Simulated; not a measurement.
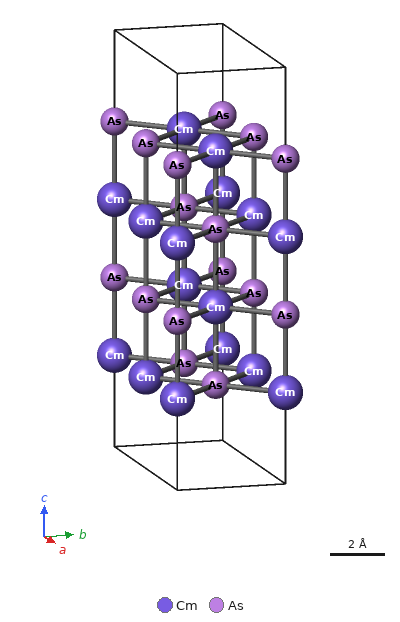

Fig. 1: The starting structure (ball-and-stick view of the 2 × 1 repeat of the cell, with the vacuum cut short, seen slightly off an axis). Near neighbours in the crystal (not all of them lie inside the picture): Cm has 5 As at 2.98 Å; As has 5 Cm at 2.98 Å; Cm has 6 As at 2.98 Å; As has 6 Cm at 2.98 Å.

**CmAs: geometry relaxation (part 1 of 3)**

CmAs (slab, 8 atoms in the cell), computed with DFT PBE+U, scalar-relativistic, plane waves, PAW, Ueff = 4 eV on Cm f, spin-polarised.

It belongs to a series of runs on one base structure; here: (1 0 0) slab, atoms relaxed. Figures and captions count atoms from 1; the log counts them from 0 in places.

The program's output
```
Cm: projections on atomic orbitals take those of the free atom [Xe 4f14 5d10] 5f7 6s2 6p6 6d1 7s2, of charge +0.00 (hamiltonian.pseudopotentials.projection_atoms); the dataset's partial waves leave at most 1.5e-4 of an orbital's norm unspanned inside its sphere
As: projections on atomic orbitals take those of the free atom [Ar] 3d10 4s2 4p3, of charge +0.00 (hamiltonian.pseudopotentials.projection_atoms); the dataset's partial waves leave at most 1.7e-6 of an orbital's norm unspanned inside its sphere
Engine: dft, x86_64-unknown-linux-gnu
Pseudopotentials: kind: paw
Pseudopotential: Cm, paw, valence charge 18, recommended cutoff 420 eV (normal), Cm.paw
Pseudopotential: As, paw, valence charge 15, recommended cutoff 420 eV (normal), As.paw
Functional definition: PBE
  parameter kappa = 0.804
  parameter beta = 0.06672455060314922
  exchange = pbe_x(kappa = kappa, mu = beta*pi^2/3)
  correlation = pbe_c(beta = beta)
Crystal: 8 atoms, lattice volume = 426.486 Å³
Basis set: ecut = 420 eV, 8205 PW (Γ), exchange–correlation on 60×60×324 points (8 copies of the dense FFT grid, shifted against one another)
Bands: 98, of which v1, the nominal top of the filled ones, is band 66 counted from 1 (65 counted from 0)
Symmetry: 8 space group operations
k-points: 10 of 36
Non-local potential: Cm, projectors of the file, l = 0: 3, l = 1: 2, l = 2: 2, l = 3: 3
Non-local potential: As, projectors of the file, l = 0: 2, l = 1: 2, l = 2: 3, l = 3: 1
PAW form: soft (Blöchl's): semilocal exchange-correlation on the pseudo side does not see the compensation charge
PAW one-centre angular grid: Cm, 590 points (default); XC on 64 Gauss nodes
PAW one-centre angular grid: As, 590 points (default); XC on 64 Gauss nodes
Initial density: read from a saved state, or passed on in memory by an earlier SCF of this step, an earlier step, the calling program or the single point that the run made first
Stability of the state it starts from, as read at its close in the collinear treatment: not read, because the mixer in use, unlike msr1, does not test its closes by its own steps (another_mixer); its run was given moments
Starting moments: Σ|m| = 30.72 μB on 8 of 8 sites; this step starts from the density that it was given
Initial wavefunctions: pseudopotential atomic-orbital guess
Functional: x = pbe(κ = 0.804, μ = 0.2195149727645171), c = pbe(β = 0.06672455060314922)
iter 1 solved again at ethr=3.97e-8 eV; its pass at ethr=3.10e-3 eV (dr2=5.24e-5 eV) is discarded
SCF iter   1: F=—  HF=-84209.853015 eV  |F-HF|=—  |Δ(HF+E_count)|=         —  Δρ=1.59e-7 (↑1.55e-7 ↓1.59e-7)  dr2=1.86e-10  dr2_m=2.50e-11  M=27.978 μB ∫|m|=29.161 μB  β_m=1.20  ethr=3.97e-8  p=0.000 e·Å  D=1.60e-8 V/Å  ΔV_dip=-0.00 eV  dr2_dipole=1.60e-13  V_vac-E_F(+/−)=3.58/3.58 eV  ⟨swp⟩=4.0  Hψ=13577  notcnv=0
efield: sawtooth ramp at fractional position 0.9800 (placed from the atoms, in the widest stretch of the axis that holds none; the zero of the levels goes with the place), width 0.0400; the density the first Hamiltonian is built on has a dipole p = 0.000 e·Å; the dipole correction subtracts the counter field D = 1.60e-8 V/Å, which shifts the + side's vacuum level by -0.00 eV against the − side's; the planar-averaged density in the ramp window peaks in size at 1.4e-6 e/Å³
eigensolver tolerance schedule: the retry pair's looser diagonalisation over-reported the residual by 281038.25 of it (diagonalisation noise at an unbounded share of the residual, at the tolerance the schedule requests for it); recorded, not acted on — ethr = c·dr2/N_el stays at c = 1.0e-1
preconditioner: auto → none  [metal: Δε(μ)=0.074 eV  Ē_g=12.292 eV  σ=0.100 eV  W_gap=0.39  n_scr=88 (ndim 8)  ℏωp=16.5 eV  f_vac=0.469  D(μ)=0.42/eV (n_scr^D=2)]
SCF iter   2: F=-84209.853015 eV  HF=-84209.853015 eV  |F-HF|=1.57e-8  |Δ(HF+E_count)|=   1.24e-8  Δρ=1.86e-7 (↑1.86e-7 ↓1.04e-7)  dr2=3.16e-10  dr2_m=3.23e-11  M=27.978 μB ∫|m|=29.161 μB  ethr=1.00e-12  p=0.000 e·Å  D=1.26e-7 V/Å  ΔV_dip=-0.00 eV  dr2_dipole=7.70e-12  V_vac-E_F(+/−)=3.58/3.58 eV  ⟨swp⟩=13.6  Hψ=12131  notcnv=0
SCF 1 converged in 2 iterations: F = -84209.853015 eV  dr2 = 3.16e-10
  greatest PAW one-centre occupation: 0.999 electrons in one spin orbital (limit 2), on the As atom at site 3 (counted from 0), in its partial waves of l = 2
relax step   1: F+E_penalty+E_count = -84209.85301545 eV  Δ(F+E_penalty+E_count) = +0.000e0 eV  max|allowed force component| = 6.277e-1 eV/Å  Δτ_max = 0.0000 Å  (2 SCF iters, accepted)
Initial density: handed on by an earlier stage of this run
Initial wavefunctions: those handed on with the density
iter 1 solved again at ethr=2.35e-4 eV; its pass at ethr=3.10e-3 eV (dr2=3.10e-1 eV) is discarded
SCF iter   1: F=—  HF=-84206.934513 eV  |F-HF|=—  |Δ(HF+E_count)|=         —  Δρ=3.15e-2 (↑2.91e-2 ↓3.15e-2)  dr2=3.13e-1  dr2_m=3.57e0  M=28.001 μB ∫|m|=29.250 μB  β_m=1.20  ethr=2.35e-4  p=0.000 e·Å  D=1.26e-7 V/Å  ΔV_dip=-0.00 eV  dr2_dipole=1.40e-11  V_vac-E_F(+/−)=3.76/3.76 eV  ⟨swp⟩=1.3  Hψ=7697  notcnv=0  defer=219
efield: sawtooth ramp at fractional position 0.9800 (handed on by an earlier solve), width 0.0400; the density the first Hamiltonian is built on has a dipole p = 0.000 e·Å; the dipole correction subtracts the counter field D = 1.26e-7 V/Å, which shifts the + side's vacuum level by -0.00 eV against the − side's; the planar-averaged density in the ramp window peaks in size at 1.2e-6 e/Å³
preconditioner: auto → none  [metal: Δε(μ)=0.051 eV  Ē_g=12.346 eV  σ=0.100 eV  W_gap=0.27  n_scr=88 (ndim 8)  ℏωp=16.5 eV  f_vac=0.479  D(μ)=0.98/eV (n_scr^D=4)]
SCF iter   2: F=—  HF=-84209.915544 eV  |F-HF|=—  |Δ(HF+E_count)|=    2.98e0  Δρ=4.30e-3 (↑4.30e-3 ↓3.19e-3)  dr2=1.02e0  dr2_m=3.32e-2  M=28.119 μB ∫|m|=29.246 μB  β_m=1.20  ethr=2.35e-4  p=-0.000 e·Å  D=-9.08e-7 V/Å  ΔV_dip=0.00 eV  dr2_dipole=7.06e-10  V_vac-E_F(+/−)=4.32/4.32 eV  ⟨swp⟩=3.4  Hψ=4883  notcnv=0  defer=228  κ⁻¹=1.0e0(r=1)
SCF iter   3: F=—  HF=-84209.980342 eV  |F-HF|=—  |Δ(HF+E_count)|=   6.48e-2  Δρ=2.58e-3 (↑2.58e-3 ↓1.83e-3)  dr2=1.29e0  dr2_m=3.42e-3  M=27.998 μB ∫|m|=29.255 μB  β_m=1.20  ethr=2.35e-4  p=0.000 e·Å  D=4.37e-6 V/Å  ΔV_dip=-0.00 eV  dr2_dipole=3.83e-9  V_vac-E_F(+/−)=3.66/3.66 eV  ⟨swp⟩=3.2  Hψ=4261  notcnv=0  defer=251  κ⁻¹=2.2e-1(r=2)
SCF iter   4: F=—  HF=-84209.851000 eV  |F-HF|=—  |Δ(HF+E_count)|=   1.29e-1  Δρ=1.09e-3 (↑1.01e-3 ↓1.09e-3)  dr2=1.14e-2  dr2_m=7.02e-5  M=28.019 μB ∫|m|=29.245 μB  β_m=1.20  ethr=2.35e-4  p=-0.000 e·Å  D=-2.24e-6 V/Å  ΔV_dip=0.00 eV  dr2_dipole=4.86e-9  V_vac-E_F(+/−)=4.16/4.16 eV  ⟨swp⟩=2.9  Hψ=2717  notcnv=0  defer=253  κ⁻¹=5.3e-4(r=3)
SCF iter   5: F=—  HF=-84209.853488 eV  |F-HF|=—  |Δ(HF+E_count)|=   2.49e-3  Δρ=5.66e-4 (↑5.66e-4 ↓5.65e-4)  dr2=3.73e-3  dr2_m=3.69e-5  M=28.022 μB ∫|m|=29.250 μB  β_m=1.20  ethr=8.63e-6  p=0.000 e·Å  D=2.77e-5 V/Å  ΔV_dip=-0.00 eV  dr2_dipole=6.68e-7  V_vac-E_F(+/−)=4.25/4.25 eV  ⟨swp⟩=2.0  Hψ=2556  notcnv=0  defer=251  κ⁻¹=2.9e-4(r=4)
SCF iter   6: F=—  HF=-84209.854442 eV  |F-HF|=—  |Δ(HF+E_count)|=   9.54e-4  Δρ=1.37e-4 (↑1.37e-4 ↓1.28e-4)  dr2=3.85e-4  dr2_m=5.10e-6  M=28.021 μB ∫|m|=29.252 μB  β_m=1.20  ethr=2.83e-6  p=-0.001 e·Å  D=-3.11e-4 V/Å  ΔV_dip=0.01 eV  dr2_dipole=8.23e-5  V_vac-E_F(+/−)=4.30/4.30 eV  ⟨swp⟩=2.0  Hψ=2085  notcnv=0  defer=254  κ⁻¹=5.4e-5(r=5)
SCF iter   7: F=—  HF=-84209.854715 eV  |F-HF|=—  |Δ(HF+E_count)|=   2.72e-4  Δρ=1.14e-4 (↑9.27e-5 ↓1.14e-4)  dr2=3.28e-3  dr2_m=3.42e-6  M=28.022 μB ∫|m|=29.252 μB  β_m=1.20  ethr=2.91e-7  p=0.004 e·Å  D=1.68e-3 V/Å  ΔV_dip=-0.04 eV  dr2_dipole=2.35e-3  V_vac-E_F(+/−)=4.28/4.32 eV  ⟨swp⟩=2.0  Hψ=2213  notcnv=0  defer=254  κ⁻¹=3.5e-5(r=6)
SCF iter   8: F=—  HF=-84209.854535 eV  |F-HF|=—  |Δ(HF+E_count)|=   1.80e-4  Δρ=5.80e-5 (↑5.28e-5 ↓5.80e-5)  dr2=4.71e-5  dr2_m=5.20e-7  M=28.021 μB ∫|m|=29.252 μB  β_m=1.20  ethr=2.91e-7  p=-0.000 e·Å  D=-8.32e-5 V/Å  ΔV_dip=0.00 eV  dr2_dipole=5.57e-6  V_vac-E_F(+/−)=4.30/4.30 eV  ⟨swp⟩=2.0  Hψ=2027  notcnv=0  defer=252  κ⁻¹=2.6e-6(r=7)
SCF iter   9: F=-84209.854563 eV  HF=-84209.854561 eV  |F-HF|=1.90e-6  |Δ(HF+E_count)|=   2.67e-5  Δρ=2.07e-5 (↑1.92e-5 ↓2.07e-5)  dr2=7.56e-6  dr2_m=6.14e-8  M=28.021 μB ∫|m|=29.251 μB  ethr=1.87e-8  p=-0.000 e·Å  D=-1.94e-7 V/Å  ΔV_dip=0.00 eV  dr2_dipole=8.99e-10  V_vac-E_F(+/−)=4.30/4.30 eV  ⟨swp⟩=18.9  Hψ=18833  notcnv=0
SCF 2 converged in 9 iterations: F = -84209.854563 eV  dr2 = 7.56e-6
relax step   2: F+E_penalty+E_count = -84209.85456327 eV  Δ(F+E_penalty+E_count) = -1.548e-3 eV  max|allowed force component| = 7.381e-1 eV/Å  Δτ_max = 0.1976 Å  (9 SCF iters, dr2 threshold 2.46e-5 eV, accepted)
SCF iter   1: F=—  HF=-84209.395053 eV  |F-HF|=—  |Δ(HF+E_count)|=         —  Δρ=1.49e-2 (↑1.36e-2 ↓1.49e-2)  dr2=9.09e-2  dr2_m=7.92e-1  M=27.983 μB ∫|m|=29.203 μB  β_m=1.20  ethr=5.17e-4  p=-0.000 e·Å  D=-1.94e-7 V/Å  ΔV_dip=0.00 eV  dr2_dipole=1.33e-9  V_vac-E_F(+/−)=4.25/4.25 eV  ⟨swp⟩=3.6  Hψ=5106  notcnv=0  defer=226
efield: sawtooth ramp at fractional position 0.9800 (handed on by an earlier solve), width 0.0400; the density the first Hamiltonian is built on has a dipole p = -0.000 e·Å; the dipole correction subtracts the counter field D = -1.94e-7 V/Å, which shifts the + side's vacuum level by +0.00 eV against the − side's; the planar-averaged density in the ramp window peaks in size at 6.3e-7 e/Å³
preconditioner: auto → none  [metal: Δε(μ)=0.147 eV  Ē_g=12.347 eV  σ=0.100 eV  W_gap=0.49  n_scr=88 (ndim 8)  ℏωp=16.5 eV  f_vac=0.471  D(μ)=0.62/eV (n_scr^D=2)]
SCF iter   2: F=—  HF=-84209.955315 eV  |F-HF|=—  |Δ(HF+E_count)|=   5.60e-1  Δρ=2.10e-3 (↑2.10e-3 ↓1.52e-3)  dr2=2.48e-1  dr2_m=7.97e-3  M=27.991 μB ∫|m|=29.210 μB  β_m=1.20  ethr=6.88e-5  p=0.000 e·Å  D=9.90e-6 V/Å  ΔV_dip=-0.00 eV  dr2_dipole=5.34e-8  V_vac-E_F(+/−)=3.88/3.88 eV  ⟨swp⟩=2.0  Hψ=3944  notcnv=0  defer=255  κ⁻¹=1.0e0(r=1)
preconditioner: auto → Resta (q_TF=auto, 2.244 Å⁻¹)  ε∞=2.8  [insulator: Δε(μ)=0.123 eV  Ē_g=12.322 eV  σ=0.100 eV  W_gap=0.61  n_scr=88 (ndim 8)  ℏωp=16.5 eV  f_vac=0.472  D(μ)=0.58/eV (n_scr^D=2)  ε∞_Penn≈2.8  vacuum switching on, ρ_ref=1.1e-2 e/Å³]
spin=Collinear: Resta preconditioning applied to the charge; magnetization (m = ρ↑ − ρ↓) channel mixes plain (no charge-response kernel on spin).
SCF iter   3: F=—  HF=-84209.935857 eV  |F-HF|=—  |Δ(HF+E_count)|=   1.95e-2  Δρ=8.23e-4 (↑8.23e-4 ↓5.78e-4)  dr2=4.78e-3  dr2_m=5.52e-4  M=27.985 μB ∫|m|=29.202 μB  β_m=1.20  ethr=6.88e-5  p=-0.000 e·Å  D=-8.31e-6 V/Å  ΔV_dip=0.00 eV  dr2_dipole=3.25e-8  V_vac-E_F(+/−)=4.09/4.09 eV  ⟨swp⟩=2.1  Hψ=2649  notcnv=0  defer=262  κ⁻¹=7.5e-2(r=2)
SCF iter   4: F=—  HF=-84209.936275 eV  |F-HF|=—  |Δ(HF+E_count)|=   4.18e-4  Δρ=4.58e-4 (↑4.40e-4 ↓4.58e-4)  dr2=2.29e-3  dr2_m=2.17e-6  M=27.985 μB ∫|m|=29.201 μB  β_m=1.20  ethr=3.62e-6  p=0.000 e·Å  D=8.30e-6 V/Å  ΔV_dip=-0.00 eV  dr2_dipole=3.37e-8  V_vac-E_F(+/−)=4.06/4.06 eV  ⟨swp⟩=1.6  Hψ=2346  notcnv=0  defer=254  κ⁻¹=2.6e-4(r=3)
SCF iter   5: F=—  HF=-84209.936410 eV  |F-HF|=—  |Δ(HF+E_count)|=   1.35e-4  Δρ=1.09e-4 (↑1.09e-4 ↓1.03e-4)  dr2=2.16e-4  dr2_m=8.23e-6  M=27.986 μB ∫|m|=29.200 μB  β_m=1.20  ethr=1.73e-6  p=-0.000 e·Å  D=-4.46e-5 V/Å  ΔV_dip=0.00 eV  dr2_dipole=9.48e-7  V_vac-E_F(+/−)=4.01/4.01 eV  ⟨swp⟩=2.0  Hψ=2496  notcnv=0  defer=254  κ⁻¹=4.9e-5(r=4)
SCF iter   6: F=—  HF=-84209.936462 eV  |F-HF|=—  |Δ(HF+E_count)|=   5.20e-5  Δρ=5.08e-5 (↑4.72e-5 ↓5.08e-5)  dr2=6.50e-5  dr2_m=6.87e-7  M=27.986 μB ∫|m|=29.200 μB  β_m=1.20  ethr=1.63e-7  p=0.000 e·Å  D=7.26e-5 V/Å  ΔV_dip=-0.00 eV  dr2_dipole=2.50e-6  V_vac-E_F(+/−)=4.00/4.00 eV  ⟨swp⟩=2.0  Hψ=1817  notcnv=0  defer=254  κ⁻¹=3.2e-5(r=5)
SCF iter   7: F=-84209.936466 eV  HF=-84209.936478 eV  |F-HF|=1.16e-5  |Δ(HF+E_count)|=   1.62e-5  Δρ=2.96e-5 (↑2.96e-5 ↓2.89e-5)  dr2=2.54e-5  dr2_m=1.13e-7  M=27.986 μB ∫|m|=29.200 μB  ethr=2.58e-8  p=-0.000 e·Å  D=-1.34e-4 V/Å  ΔV_dip=0.00 eV  dr2_dipole=8.45e-6  V_vac-E_F(+/−)=3.99/3.99 eV  ⟨swp⟩=17.8  Hψ=18018  notcnv=0
SCF 3 converged in 7 iterations: F = -84209.936466 eV  dr2 = 2.54e-5
  greatest PAW one-centre occupation: 0.999 electrons in one spin orbital (limit 2), on the As atom at site 5 (counted from 0), in its partial waves of l = 2
relax step   3: F+E_penalty+E_count = -84209.93646609 eV  Δ(F+E_penalty+E_count) = -8.190e-2 eV  max|allowed force component| = 1.711e-2 eV/Å  Δτ_max = 0.0888 Å  (7 SCF iters, dr2 threshold 3.41e-5 eV, accepted)
iter 1 solved again at ethr=1.92e-8 eV; its pass at ethr=3.10e-3 eV (dr2=2.54e-5 eV) is discarded
```

Time and hardware: the PBE+U relaxation behind this (8 atoms in its input) needed 41 s on 4 threads of Intel Xeon 6975P-C (Granite Rapids), with a peak memory of 1.7 GiB. Command: `dft run input.yaml --threads 4 --pin off --max-ram 10240MiB --backend cpu --events-out ev --progress --plain --runs-dir out`. The host was shared with other jobs. The program was a development build.
